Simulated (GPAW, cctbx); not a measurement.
# Spherical atoms fitted to a bonded crystal: MgH₂

MgH₂, tetragonal, space group P4₂/mnm (No. 136); a = 4.537 Å and c = 2.993 Å. X-ray intensities were simulated from a PBE density from GPAW (a 550 eV cutoff and 5 × 5 × 8 k-points), with known thermal motion and noise (60,000 counts for the strongest reflection, and 1.5 % on top), and then refined in cctbx with spherical atoms, as is usual. The goodness of fit tells how far the misfit exceeds the noise, for three ranges of the data; d is the spacing of the reflecting planes. On the right, in the same colours: how far the refined displacement parameters U lie from the true ones.

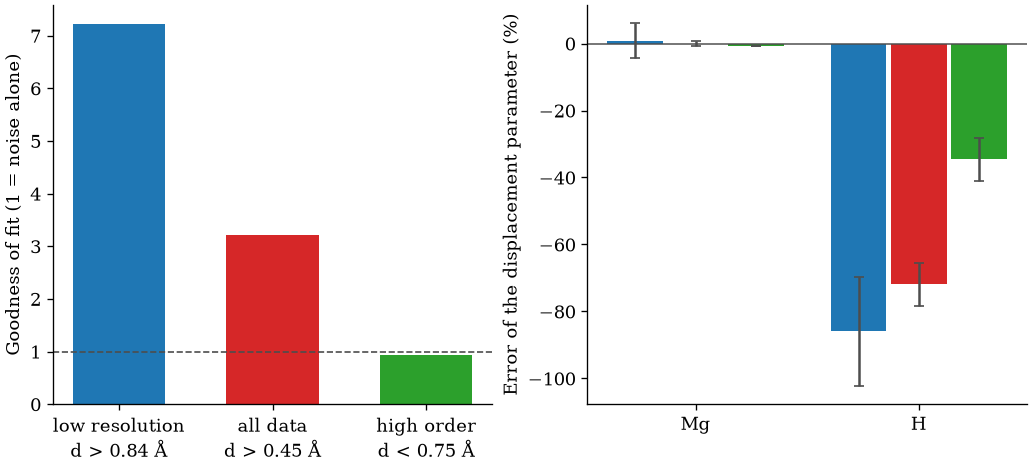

With the low-resolution data alone the goodness of fit is 7.2, with the high-order data 0.9. Electrons moved by bonding scatter mostly to low angles, and spherical atoms can't follow them there. U of H comes out 86 % too small from the low-resolution data (0.0037 instead of 0.0263 Å²) and 35 % too small from the high-order data.

```
          data  unique reflections  goodness of fit  R1 (%)
low resolution                  40             7.22    1.34
      all data                 217             3.22    0.96
    high order                 165             0.94    0.49
```

Wall times of the underlying runs (MgH2), on shared hosts:

| program | run | level | atoms | k-mesh | cutoff | hardware | runs | wall time |
| --- | --- | --- | --- | --- | --- | --- | --- | --- |
| GPAW | SCF and density | PBE | 6 | 8×5×5 | 550 eV | 4 MPI ranks of Arm Neoverse V2 | 1 | 7.8 s |
| cctbx | simulated reflections | – | – | – | – | 1 thread of Arm Neoverse V2 | 1 | 0.26 s |
| cctbx | refinement | – | – | – | – | 1 thread of Arm Neoverse V2 | 3 | 0.35 to 0.55 s each |

Each time is that of one step. Some steps read the files of earlier runs, which need not all be listed here.
